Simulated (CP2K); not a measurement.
Consider cyanocyclopropane at its PBE geometry (Å).

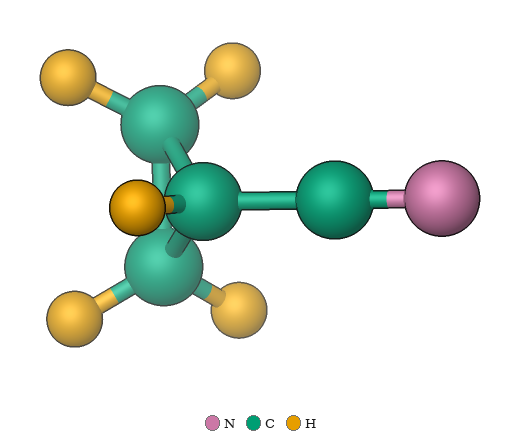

The molecule (nitrogen pink, carbon teal, hydrogen orange).

```xyz
10

N     2.8002   -0.3582   -0.0798
C     1.6824   -0.2242    0.2251
C     0.3040   -0.0571    0.5896
C    -0.7821   -0.6469   -0.3046
C    -0.5893    0.8401   -0.2612
H     0.1196   -0.0630    1.6637
H    -0.4500   -1.1812   -1.1919
H    -1.6432   -1.0785    0.2017
H    -0.1265    1.3224   -1.1194
H    -1.3151    1.4466    0.2768
```

Method: CP2K XAS_TDP, all-electron GAPW, PBEh(45%), aug-cc-pVDZ, TDA, GW2X-corrected core level, no relativity.

Predict the bright core excitations at the C K edge.

Leading lines: C2 289.02 eV, C3 290.58 eV and C4 290.20 eV. The leading line of an atom is its first one with 35 % of the strongest within 2.5 eV of its lowest line over the strength cut. Core ionisation energies at this level: C3 293.32, C4 292.82 and C2 293.71 eV.

The first six lines of each atom with a strength over 0.0015:

| atom | energy (eV) | states | strength, one atom | above the computed threshold |
| --- | --- | --- | --- | --- |
| C2 (bonded to C and N) | 289.02 | 1 | 0.0524 |  |
|  | 289.19 | 1 | 0.0535 |  |
|  | 292.76 | 2 | 0.0039 |  |
|  | 293.64 | 1 | 0.0040 |  |
|  | 294.53 | 1 | 0.0044 | yes |
|  | 294.58 | 1 | 0.0038 | yes |
| C3 (bonded to 3 C and H) | 290.58 | 1 | 0.0101 |  |
|  | 290.70 | 1 | 0.0135 |  |
|  | 291.77 | 1 | 0.0115 |  |
|  | 292.14 | 1 | 0.0063 |  |
|  | 293.08 | 1 | 0.0228 |  |
|  | 293.13 | 1 | 0.0048 |  |
| C4 (bonded to 2 C and 2 H), 2 alike | 290.20 | 1 | 0.0332 |  |
|  | 290.43 | 1 | 0.0119 |  |
|  | 290.87 | 1 | 0.0152 |  |
|  | 291.55 | 1 | 0.0038 |  |
|  | 292.02 | 1 | 0.0035 |  |
|  | 292.60 | 1 | 0.0075 |  |

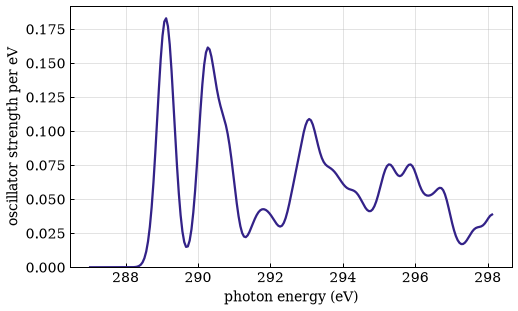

All atoms added, broadened by 0.5 eV.

Lines are vertical, at one geometry, with no vibrational structure. GW2X ionisation energies and lines can be off by 1 to 2 eV either way, and a good line position may hide errors that cancel. These values hold no scalar relativity, about 0.1 eV for C 1s. Rydberg lines, and the discretised continuum above threshold, depend on the basis and the box.

Cost of the run (CP2K, core-level spectrum, PBEh(45%), all-electron, C4H5N, 10 atoms, basis aug-cc-pVDZ): 27 s of wall time on 2 threads of Arm Neoverse V1, shared host.

[Banner, clock and machine lines of the logs are left out without a mark of their own.]

[Logs are printed without paths, hosts, clocks, repeated set-up lines and the standing remarks that a program may print on its own settings, such as how far it seeks lower states.]

[Hosts, paths, dates, database ids (printed as entryN), source tags and the programs' standing remarks are cut or masked in the printed files.]
